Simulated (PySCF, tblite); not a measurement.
# C8H8O4S: Lewis adducts

Aim: compute the Lewis adducts of C8H8O4S (`CS(=O)(=O)c1cccc(C(=O)O)c1`).

Computed with tblite 0.8.0 and PySCF 2.14.0 and routines of our own; the level stands in each step. Atoms count from 0.

### Step 1. The starting structure

21 atoms, charge 0, multiplicity 1; geometry from: start built from the parent or by distance geometry.

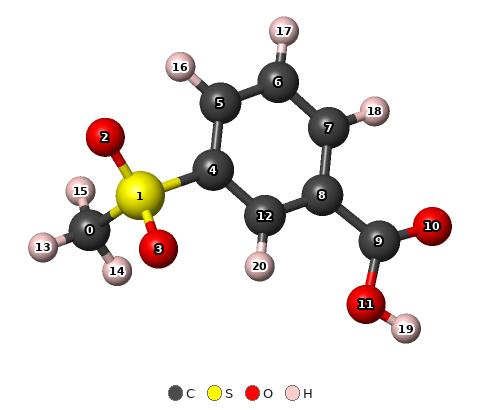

The starting geometry (carbon dark grey, sulfur yellow, oxygen red, hydrogen pink).

### Step 2. Optimising the geometry with GFN2-xTB

Job settings and geometry (Å):

```
{"job": {"kind": "relax", "xc": "GFN2-xTB", "basis": "xTB"}, "charge": 0, "multiplicity": 1}
C      2.945800    -0.838600     0.623100
S      2.223700    -0.222800    -0.911700
O      3.035000     0.902800    -1.317400
O      2.015900    -1.347500    -1.791100
C      0.632500     0.365600    -0.384800
C      0.450300     1.727600    -0.132300
C     -0.797800     2.204800     0.235800
C     -1.864000     1.322800     0.340100
C     -1.692100    -0.054500     0.046500
C     -2.889300    -0.944500     0.155000
O     -4.020800    -0.601700     0.418200
O     -2.583300    -2.236000    -0.086200
C     -0.450200    -0.520700    -0.309500
H      3.935100    -1.222000     0.404400
H      2.290300    -1.615400     1.019700
H      2.991100    -0.005900     1.361500
H      1.293300     2.434100    -0.202200
H     -0.948900     3.244500     0.455300
H     -2.858400     1.697100     0.629600
H     -3.422800    -2.694500     0.009900
H     -0.303200    -1.561200    -0.564900
```

Started as:

```
> OMP_NUM_THREADS=1 python redox_run.py task.json out
```

One launch serves the whole session: the jobs run in the order shown.

The program printed:

```text
step      E/eV     max force
  0   -1107.18449    1.673
  1   -1107.27081    0.755
  2   -1107.29581    0.348
  3   -1107.31151    0.405
  4   -1107.31910    0.409
  5   -1107.32452    0.167
  6   -1107.32825    0.127
  7   -1107.33003    0.110
  8   -1107.33134    0.098
  9   -1107.33197    0.057
 10   -1107.33230    0.035
 11   -1107.33255    0.033
 12   -1107.33273    0.032
 13   -1107.33285    0.023
 14   -1107.33292    0.017
 15   -1107.33297    0.014
 16   -1107.33300    0.013
 17   -1107.33303    0.014
 18   -1107.33308    0.017
 19   -1107.33313    0.019
 20   -1107.33317    0.015
 21   -1107.33321    0.015
 22   -1107.33325    0.013
 23   -1107.33329    0.020
 24   -1107.33334    0.018
 25   -1107.33339    0.015
 26   -1107.33342    0.013
 27   -1107.33346    0.012
 28   -1107.33349    0.012
 29   -1107.33352    0.015
 30   -1107.33355    0.016
 31   -1107.33358    0.017
 32   -1107.33361    0.014
 33   -1107.33365    0.015
 34   -1107.33370    0.017
 35   -1107.33374    0.018
 36   -1107.33379    0.019
 37   -1107.33384    0.016
 38   -1107.33389    0.016
 39   -1107.33392    0.015
 40   -1107.33396    0.013
 41   -1107.33399    0.013
 42   -1107.33401    0.013
 43   -1107.33404    0.013
 44   -1107.33406    0.010
```

Relaxation path: (not every step is listed)

| step | energy from step 0 (eV) | largest force (eV/Å) |
| --- | --- | --- |
| 0 | 0.0000 | 1.6734 |
| 1 | -0.0863 | 0.7546 |
| 2 | -0.1113 | 0.3477 |
| 3 | -0.1270 | 0.4047 |
| 4 | -0.1346 | 0.4090 |
| 5 | -0.1400 | 0.1673 |
| 6 | -0.1438 | 0.1269 |
| 7 | -0.1455 | 0.1104 |
| 8 | -0.1468 | 0.0982 |
| 11 | -0.1481 | 0.0330 |
| 14 | -0.1484 | 0.0171 |
| 17 | -0.1485 | 0.0141 |
| 20 | -0.1487 | 0.0154 |
| 23 | -0.1488 | 0.0199 |
| 26 | -0.1489 | 0.0132 |
| 29 | -0.1490 | 0.0145 |
| 32 | -0.1491 | 0.0145 |
| 35 | -0.1492 | 0.0184 |
| 38 | -0.1494 | 0.0163 |
| 39 | -0.1494 | 0.0150 |
| 40 | -0.1495 | 0.0135 |
| 41 | -0.1495 | 0.0128 |
| 42 | -0.1495 | 0.0133 |
| 43 | -0.1495 | 0.0134 |
| 44 | -0.1496 | 0.0097 |

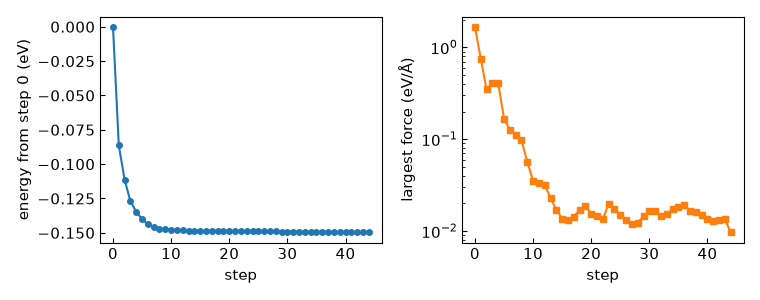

Energy and force, step by step.

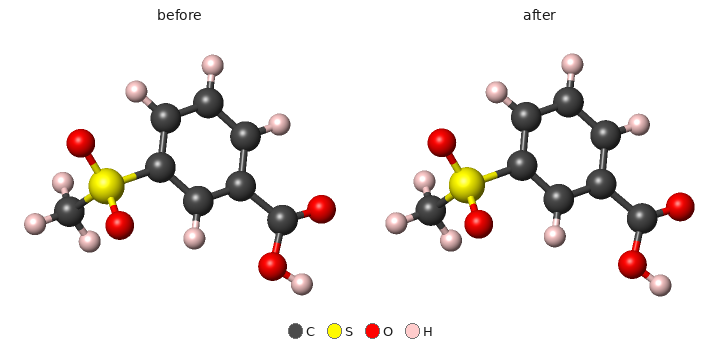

Before and after, at one scale.

Close pairs (by a distance rule), those that changed most:

| bond | before (Å) | after (Å) | change (Å) |
| --- | --- | --- | --- |
| C0–H15 | 1.114 | 1.082 | -0.032 |
| C7–C8 | 1.419 | 1.395 | -0.024 |
| C5–H16 | 1.102 | 1.079 | -0.023 |
| C4–C12 | 1.401 | 1.379 | -0.023 |
| S1–C4 | 1.776 | 1.799 | +0.022 |
| C7–H18 | 1.101 | 1.080 | -0.022 |
| C8–C12 | 1.373 | 1.392 | +0.019 |
| C4–C5 | 1.397 | 1.382 | -0.015 |

The final coordinates are the input of the step that follows.

### Step 3. Harmonic vibrations with GFN2-xTB

Job settings and geometry (Å):

```
{"job": {"kind": "ir", "xc": "GFN2-xTB", "basis": "xTB"}, "charge": 0, "multiplicity": 1}
C      2.908149    -0.834659     0.658625
S      2.222627    -0.226103    -0.910632
O      3.021301     0.883151    -1.353635
O      2.052287    -1.343824    -1.795784
C      0.601617     0.386396    -0.428145
C      0.446064     1.728566    -0.137171
C     -0.798235     2.200068     0.254223
C     -1.863773     1.323254     0.353744
C     -1.697408    -0.028547     0.054298
C     -2.871027    -0.930615     0.163344
O     -3.984228    -0.566836     0.444974
O     -2.572788    -2.212606    -0.078195
C     -0.449760    -0.501175    -0.343921
H      3.898835    -1.223261     0.458187
H      2.260523    -1.617170     1.031295
H      2.958932    -0.000262     1.345409
H      1.298437     2.382251    -0.239984
H     -0.935038     3.246813     0.478121
H     -2.842603     1.663379     0.656830
H     -3.371712    -2.758439    -0.007469
H     -0.300041    -1.536496    -0.605056
```

The program printed:

```text
mode    cm-1     km/mol
  1      21.5      3.27
  2      40.0      5.05
  3      86.3      4.03
  4      90.9      3.24
  5     117.2      0.46
  6     146.0      0.86
  7     193.1      1.04
  8     226.5      0.51
  9     269.4      2.75
 10     279.7      2.64
 11     342.2     10.67
 12     376.1      2.12
 13     382.3      6.01
 14     405.3     55.08
 15     481.8     44.04
 16     491.6     13.96
 17     496.4    115.77
 18     605.6     38.86
 19     611.9    102.13
 20     656.3     24.25
 21     659.8     26.74
 22     708.0    241.05
 23     724.6     66.13
 24     808.8      5.41
 25     819.7      7.23
 26     851.7    128.69
 27     857.5     10.28
 28     896.3      0.22
 29     920.2      0.15
 30     933.4      0.04
 31     981.7      3.07
 32    1088.6     41.90
 33    1103.4     64.29
 34    1117.5    337.36
 35    1128.2    168.55
 36    1159.4     96.17
 37    1166.1      1.37
 38    1228.1     29.26
 39    1259.1    292.68
 40    1267.5     43.85
 41    1273.3    324.90
 42    1327.6      1.08
 43    1416.1      1.79
 44    1422.0      6.64
 45    1431.9     13.12
 46    1441.0     11.57
 47    1566.5      1.88
 48    1591.8     21.98
 49    1763.0    468.10
 50    3066.7      1.39
 51    3083.1      1.33
 52    3090.7      5.42
 53    3092.8      4.35
 54    3100.7      1.69
 55    3105.9      9.76
 56    3114.6      0.01
 57    3450.7     51.56
ZPE 384.829  H(298)-E 421.348  G(298)-E 282.438 kJ/mol  S 465.90 J/(mol K)
```

The strongest bands and the atoms that carry them (share of the mass-weighted mode):

| cm⁻¹ | km/mol | atoms |
| --- | --- | --- |
| 496 | 115.8 | S1 26 %, O2 16 %, O3 15 %, C4 14 % |
| 708 | 241.1 | S1 30 %, C0 30 % |
| 852 | 128.7 | H13 34 %, C0 13 %, H15 12 % |
| 1118 | 337.4 | O2 31 %, O3 28 %, S1 21 % |
| 1128 | 168.6 | O11 28 %, H19 23 %, H16 14 %, C9 12 % |
| 1259 | 292.7 | S1 42 %, O2 26 %, O3 26 % |
| 1273 | 324.9 | C9 41 %, C8 15 %, H19 12 % |
| 1763 | 468.1 | C9 63 %, O10 35 % |

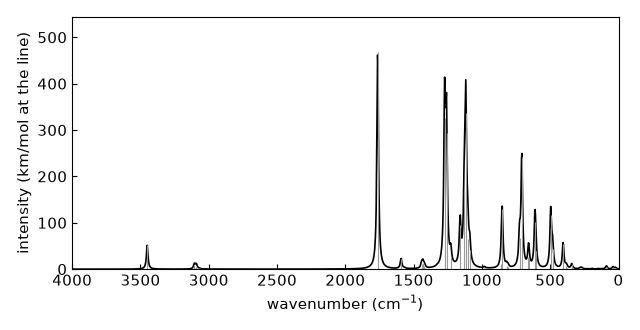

The infrared spectrum from these modes, unscaled. Lines are broadened to a width of 14 cm⁻¹ (Lorentzian).

### Step 4. Geometry optimisation at PBE0-D3(BJ)/ma-def2-SVP

The job, as its differences from that of step 3:

```diff
@@ -1,2 +1,2 @@
-{"job": {"kind": "ir", "xc": "GFN2-xTB", "basis": "xTB"}, "charge": 0, "multiplicity": 1}
+{"job": {"xc": "PBE0", "basis": "ma-def2-SVP", "d3": "d3bj", "grid": 1, "kind": "geom"}, "charge": 0, "multiplicity": 1}
 C      2.908149    -0.834659     0.658625
```

The program printed:

```text
step   0  E = -1007.37486415  max force = 0.033299
step   1  E = -1007.37931661  max force = 0.004806
step   2  E = -1007.37930490  max force = 0.001821
step   3  E = -1007.37944363  max force = 0.000882
step   4  E = -1007.37945020  max force = 0.000644
step   5  E = -1007.37944901  max force = 0.000343
optimisation converged
```

It took 6 min on 1 thread of Arm Neoverse V1, shared host; peak memory 1.6 GiB.

The steps of the relaxation:

| step | energy from step 0 (eV) | largest force component (eV/Å) |
| --- | --- | --- |
| 0 | 0.0000 | 1.7123 |
| 1 | -0.1212 | 0.2471 |
| 2 | -0.1208 | 0.0936 |
| 3 | -0.1246 | 0.0454 |
| 4 | -0.1248 | 0.0331 |
| 5 | -0.1248 | 0.0176 |

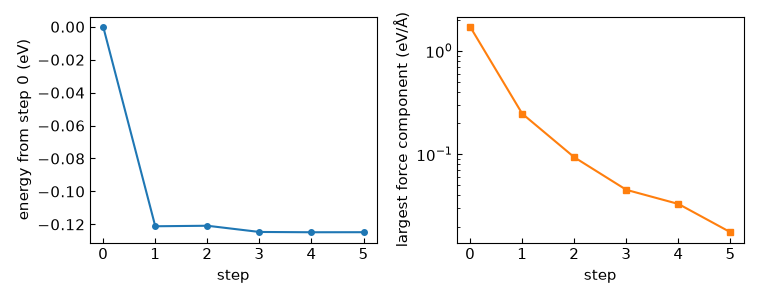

Energy and largest force along the relaxation.

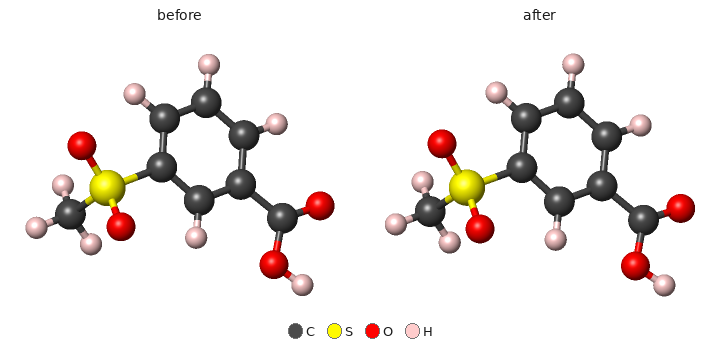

The geometry before (left) and after (right).

Distances of close pairs at the start and the end, largest changes first:

| bond | before (Å) | after (Å) | change (Å) |
| --- | --- | --- | --- |
| C0–S1 | 1.817 | 1.784 | -0.033 |
| S1–O2 | 1.437 | 1.466 | +0.029 |
| S1–O3 | 1.436 | 1.465 | +0.029 |
| C0–H13 | 1.083 | 1.099 | +0.016 |
| C0–H14 | 1.082 | 1.097 | +0.015 |
| C0–H15 | 1.082 | 1.097 | +0.015 |
| C5–H16 | 1.079 | 1.092 | +0.013 |
| C12–H20 | 1.078 | 1.092 | +0.013 |

The final coordinates are the input of the step that follows.

| at the end point | value |
| --- | --- |
| point group (found at 0.08 Å tolerance) | C1 |
| rotational constants (GHz, main isotopes) | 1.414, 0.427, 0.355 |
| dipole moment (D) | 4.13 |

### Step 5. Single point (C8H8O4S): wB97X-D3(BJ)/ma-def2-SVP

Geometry: PBE0-D3(BJ)/ma-def2-SVP.

Job settings and geometry (Å):

```
{"job": {"kind": "sp", "xc": "wB97X", "basis": "ma-def2-SVP", "d3": "d3bj", "grid": 2}, "charge": 0, "multiplicity": 1}
C      2.929190    -0.753715     0.717189
S      2.247239    -0.210305    -0.839231
O      3.031026     0.942616    -1.292522
O      2.081684    -1.393357    -1.687162
C      0.617717     0.378049    -0.403835
C      0.429061     1.736093    -0.152711
C     -0.842881     2.188924     0.196753
C     -1.900213     1.289101     0.290916
C     -1.699186    -0.070645     0.025872
C     -2.868064    -0.985344     0.129375
O     -3.976062    -0.634762     0.450070
O     -2.567087    -2.255066    -0.168422
C     -0.430734    -0.534139    -0.331451
H      3.936601    -1.126397     0.485130
H      2.303483    -1.560270     1.119392
H      2.981394     0.099064     1.405401
H      1.273341     2.422218    -0.252136
H     -1.008644     3.250814     0.389566
H     -2.904052     1.621518     0.563880
H     -3.382144    -2.771577    -0.086104
H     -0.266906    -1.586805    -0.569227
```

The program printed:

```text
coarse grid: 19616 points
cycle   1  E = -1007.7997034937  dE =  3.589e+00  |g| = 1.424e+00  |ddm| = 1.314e+01
cycle   2  E = -1007.5395337352  dE =  2.602e-01  |g| = 1.936e+00  |ddm| = 1.056e+01
cycle   3  E = -1008.2224228193  dE = -6.829e-01  |g| = 1.447e-01  |ddm| = 5.874e+00
cycle   4  E = -1008.2256418687  dE = -3.219e-03  |g| = 8.738e-02  |ddm| = 6.968e-01
cycle   5  E = -1008.2271570949  dE = -1.515e-03  |g| = 1.520e-02  |ddm| = 3.826e-01
cycle   6  E = -1008.2272092101  dE = -5.212e-05  |g| = 7.925e-03  |ddm| = 9.984e-02
cycle   7  E = -1008.2272227694  dE = -1.356e-05  |g| = 1.979e-03  |ddm| = 3.312e-02
cycle   8  E = -1008.2272242769  dE = -1.508e-06  |g| = 9.514e-04  |ddm| = 1.053e-02
final grid: 189224 points
cycle   9  E = -1008.3791622723  dE = -3.930e-05  |g| = 8.627e-03  |ddm| = 1.975e-01
cycle  10  E = -1008.3791588898  dE =  3.383e-06  |g| = 1.004e-02  |ddm| = 4.781e-02
cycle  11  E = -1008.3791769522  dE = -1.806e-05  |g| = 8.844e-04  |ddm| = 2.471e-02
cycle  12  E = -1008.3791771025  dE = -1.503e-07  |g| = 3.305e-04  |ddm| = 3.521e-03
cycle  13  E = -1008.3791771261  dE = -2.359e-08  |g| = 1.210e-04  |ddm| = 1.451e-03
cycle  14  E = -1008.3791771294  dE = -3.377e-09  |g| = 2.727e-05  |ddm| = 4.390e-04
converged SCF energy = -1008.3791771294
```

Run time: 51 s. Hardware: 1 thread of Arm Neoverse V1, shared host; peak memory 1.5 GiB.

### Step 6. Geometry optimisation with GFN2-xTB

This step treats C₈H₉O₄S−, `CS(=O)(=O)c1cccc([C@H]([O-])O)c1`.

Job settings and geometry (Å):

```
{"job": {"kind": "relax", "xc": "GFN2-xTB", "basis": "xTB"}, "charge": -1, "multiplicity": 1}
C      2.945400    -0.759800     0.711900
S      2.236500    -0.201700    -0.862200
O      3.048500     0.935000    -1.289300
O      2.079200    -1.378700    -1.707800
C      0.614500     0.374200    -0.392500
C      0.418100     1.734400    -0.161500
C     -0.842500     2.194800     0.185700
C     -1.888800     1.298100     0.295900
C     -1.690200    -0.077500     0.024600
C     -2.877400    -0.988000     0.134700
O     -3.983000    -0.638700     0.443200
O     -2.575500    -2.261800    -0.168500
C     -0.441900    -0.531800    -0.314900
H      3.944000    -1.128300     0.476300
H      2.296000    -1.543300     1.119900
H      2.975000     0.101000     1.426400
H      1.274500     2.428400    -0.249100
H     -1.012200     3.239400     0.386100
H     -2.906100     1.627400     0.572300
H     -3.372800    -2.768700    -0.077300
H     -0.274400    -1.574300    -0.564100
H     -3.165500    -0.659800    -0.884300
```

The program printed:

```text
step      E/eV     max force
  0   -1123.80939   11.075
  1   -1125.03727    5.804
  2   -1125.58925    3.259
  3   -1126.09362    1.522
  4   -1126.18853    1.098
  5   -1126.26524    0.670
  6   -1126.29346    0.368
  7   -1126.29924    0.285
  8   -1126.31034    0.283
  9   -1126.32002    0.290
 10   -1126.32863    0.225
 11   -1126.33444    0.172
 12   -1126.33855    0.143
 13   -1126.34207    0.126
 14   -1126.34547    0.168
 15   -1126.34851    0.186
 16   -1126.35206    0.161
 17   -1126.35613    0.139
 18   -1126.36008    0.125
 19   -1126.36353    0.132
 20   -1126.36672    0.165
 21   -1126.37015    0.161
 22   -1126.37421    0.185
 23   -1126.37888    0.218
 24   -1126.38275    0.320
 25   -1126.38655    0.188
 26   -1126.39051    0.145
 27   -1126.39548    0.242
 28   -1126.39800    0.188
 29   -1126.40253    0.238
 30   -1126.40452    0.230
 31   -1126.40742    0.198
 32   -1126.40963    0.127
 33   -1126.41321    0.105
 34   -1126.41513    0.111
 35   -1126.41827    0.166
 36   -1126.42100    0.186
 37   -1126.42292    0.093
 38   -1126.42470    0.064
 39   -1126.42596    0.081
 40   -1126.42758    0.077
 41   -1126.42868    0.092
 42   -1126.42937    0.074
 43   -1126.42979    0.077
 44   -1126.43018    0.050
 45   -1126.43058    0.052
 46   -1126.43104    0.051
 47   -1126.43151    0.056
 48   -1126.43196    0.063
 49   -1126.43249    0.056
 50   -1126.43325    0.060
 51   -1126.43413    0.058
 52   -1126.43498    0.069
 53   -1126.43558    0.072
 54   -1126.43600    0.052
 55   -1126.43639    0.046
 56   -1126.43683    0.090
 57   -1126.43729    0.050
 58   -1126.43769    0.067
 59   -1126.43799    0.041
 60   -1126.43828    0.038
 61   -1126.43867    0.050
 62   -1126.43917    0.062
 63   -1126.43966    0.051
 64   -1126.44013    0.039
 65   -1126.44063    0.048
 66   -1126.44126    0.054
 67   -1126.44193    0.062
 68   -1126.44246    0.067
 69   -1126.44283    0.056
 70   -1126.44315    0.040
 71   -1126.44345    0.030
 72   -1126.44369    0.035
 73   -1126.44390    0.035
 74   -1126.44413    0.040
 75   -1126.44441    0.050
 76   -1126.44472    0.044
 77   -1126.44502    0.045
 78   -1126.44534    0.038
 79   -1126.44572    0.051
 80   -1126.44627    0.062
 81   -1126.44701    0.087
 82   -1126.44792    0.094
 83   -1126.44880    0.072
 84   -1126.44964    0.066
 85   -1126.45031    0.090
 86   -1126.45121    0.157
 87   -1126.45213    0.120
 88   -1126.45338    0.065
 89   -1126.45391    0.048
 90   -1126.45448    0.064
 91   -1126.45480    0.040
 92   -1126.45506    0.034
 93   -1126.45526    0.028
 94   -1126.45547    0.032
 95   -1126.45577    0.045
 96   -1126.45611    0.050
 97   -1126.45648    0.043
 98   -1126.45683    0.048
 99   -1126.45724    0.044
100   -1126.45767    0.052
101   -1126.45830    0.051
102   -1126.45896    0.048
103   -1126.45963    0.057
104   -1126.46029    0.062
105   -1126.46123    0.093
106   -1126.46176    0.091
107   -1126.46291    0.091
108   -1126.46361    0.065
109   -1126.46431    0.041
110   -1126.46469    0.037
111   -1126.46493    0.041
112   -1126.46526    0.050
113   -1126.46566    0.060
114   -1126.46600    0.038
115   -1126.46624    0.041
116   -1126.46646    0.037
117   -1126.46681    0.037
118   -1126.46711    0.036
119   -1126.46737    0.032
120   -1126.46757    0.036
121   -1126.46779    0.038
122   -1126.46802    0.034
123   -1126.46822    0.027
124   -1126.46836    0.024
125   -1126.46846    0.024
126   -1126.46857    0.020
127   -1126.46866    0.021
128   -1126.46872    0.021
129   -1126.46877    0.024
130   -1126.46884    0.021
131   -1126.46890    0.018
132   -1126.46894    0.015
133   -1126.46897    0.015
134   -1126.46900    0.013
135   -1126.46904    0.012
136   -1126.46908    0.014
137   -1126.46911    0.013
138   -1126.46914    0.012
139   -1126.46917    0.012
140   -1126.46920    0.010
```

Step by step: (not every step is listed)

| step | energy from step 0 (eV) | largest force (eV/Å) |
| --- | --- | --- |
| 0 | 0.0000 | 11.0752 |
| 1 | -1.2279 | 5.8042 |
| 2 | -1.7799 | 3.2591 |
| 3 | -2.2842 | 1.5220 |
| 4 | -2.3791 | 1.0982 |
| 5 | -2.4559 | 0.6701 |
| 6 | -2.4841 | 0.3682 |
| 7 | -2.4899 | 0.2845 |
| 8 | -2.5010 | 0.2830 |
| 20 | -2.5573 | 0.1651 |
| 32 | -2.6002 | 0.1267 |
| 44 | -2.6208 | 0.0502 |
| 56 | -2.6274 | 0.0904 |
| 68 | -2.6331 | 0.0671 |
| 80 | -2.6369 | 0.0623 |
| 92 | -2.6457 | 0.0344 |
| 104 | -2.6509 | 0.0617 |
| 116 | -2.6571 | 0.0372 |
| 128 | -2.6593 | 0.0206 |
| 135 | -2.6597 | 0.0122 |
| 136 | -2.6597 | 0.0141 |
| 137 | -2.6597 | 0.0130 |
| 138 | -2.6598 | 0.0122 |
| 139 | -2.6598 | 0.0122 |
| 140 | -2.6598 | 0.0104 |

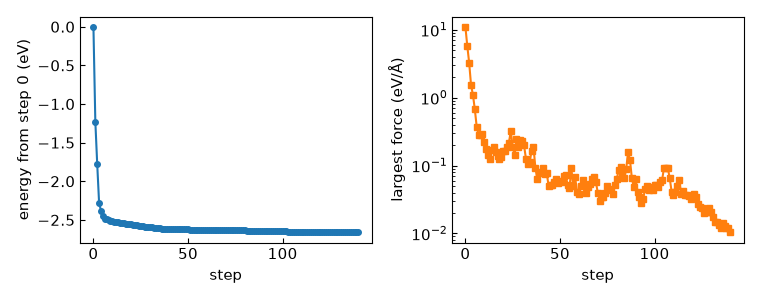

Energy and largest force along the relaxation.

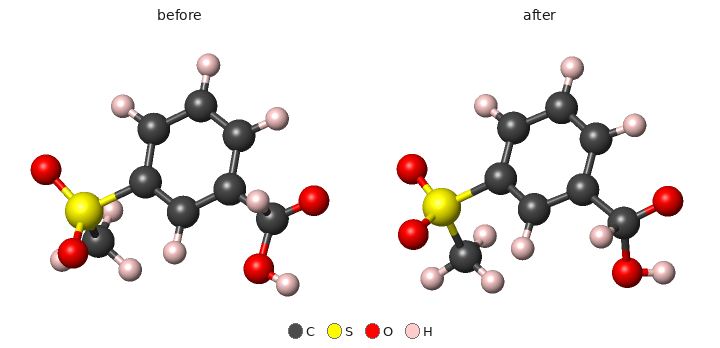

Before and after, at one scale.

Distances of close pairs at the start and the end, largest changes first:

| bond | before (Å) | after (Å) | change (Å) |
| --- | --- | --- | --- |
| C9–O11 | 1.344 | 1.501 | +0.157 |
| C9–O10 | 1.200 | 1.273 | +0.073 |
| C8–C9 | 1.500 | 1.559 | +0.059 |
| C0–H15 | 1.119 | 1.082 | -0.037 |
| C9–H21 | 1.109 | 1.141 | +0.033 |
| C7–C8 | 1.416 | 1.389 | -0.027 |
| C5–H16 | 1.106 | 1.080 | -0.026 |
| C7–H18 | 1.104 | 1.082 | -0.023 |

The end geometry stands in the next job.

(Continued in part 2 of 3.)
